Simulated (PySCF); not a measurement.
```xyz
13

C    -2.5059   -0.1013    0.2162
C    -1.1376   -0.1573   -0.2022
C    -0.1694   -0.4560   -1.1429
C     0.2207    0.0589    0.0803
O     1.1257    0.4530    0.8928
C     2.4773    0.3865    0.4634
F     2.6133    1.1187   -0.6362
F     2.7638   -0.8723    0.1508
H    -2.6586    0.6297    1.0095
H    -3.1682    0.0838   -0.6309
H    -2.7839   -1.0835    0.6166
H     0.1016   -0.8160   -2.1128
H     3.1170    0.7564    1.2778
```

Geometry: GFN2-xTB.

Computed with PBE0/pcSseg-1, SCF density, gas phase, non-relativistic in PySCF 2.14.0.

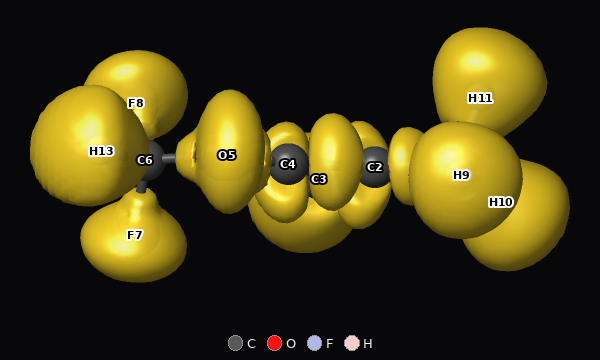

C5H5F2O (charge +1). Isosurface of the electron localisation function at 0.75 (yellow), seen from one side. Core shells and regions of very low density are left out.

> Identify the bonds, lone pairs and shells in this picture.

At this value the surface marks out four regions between bonded C–C atoms (shared pairs), five regions around hydrogen nuclei, two regions on F in which the atom's valence shell and bonds are merged and one region on O in which the atom's valence shell and bonds are merged.

Values along some short contacts:
C–O (1.28 Å): the ELF peaks at about 0.90 between the atoms (a short, strongly polar bond). C–F (1.33 Å): the ELF peaks at about 0.85 between the atoms (a polar covalent bond).

The PBE0/pcSseg-1 NMR shielding run behind this (13 atoms in its input) took 13 s of wall time on one thread of AMD EPYC 9R45, with a peak memory of 0.73 GiB. The host was shared with other jobs.
